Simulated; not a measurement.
# Pair distribution of amorphous Si₀.₈₅C₀.₁₅

Amorphous Si₀.₈₅C₀.₁₅ at 2.54 g/cm³. 202 atoms were held at 4500 K as a melt, then quenched to 300 K at 20 K/ps, with Tersoff's potential (1989). After that the atoms were relaxed with LDA in the fixed cell. At this density LDA finds a pressure of −1.6 GPa: the cell would rather shrink. g(r) compares the number of pairs at each distance with that of a uniform spread of atoms; distances are smeared by 0.09 Å.

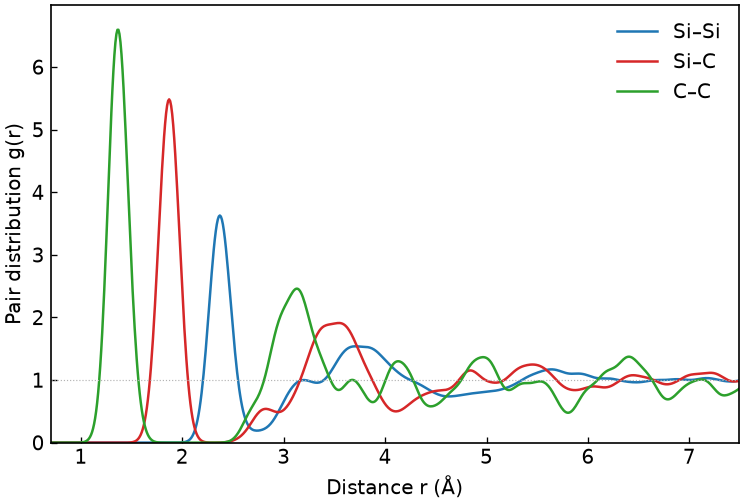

Si–Si bonds average 2.39 Å, Si–C bonds 1.88 Å and C–C bonds 1.39 Å. A Si atom has 3.5 Si and 0.5 C neighbours on average. A C atom has 3.1 Si and 0.3 C neighbours on average.

Unless a measurement is named, the values are calculated.

The run (relaxation of atoms, LDA, Si86C15, 202 atoms, k-mesh 1×1×1, cutoff 420 eV) took 32 min on 4 threads of AMD EPYC 7B13 (Zen 3), shared host.
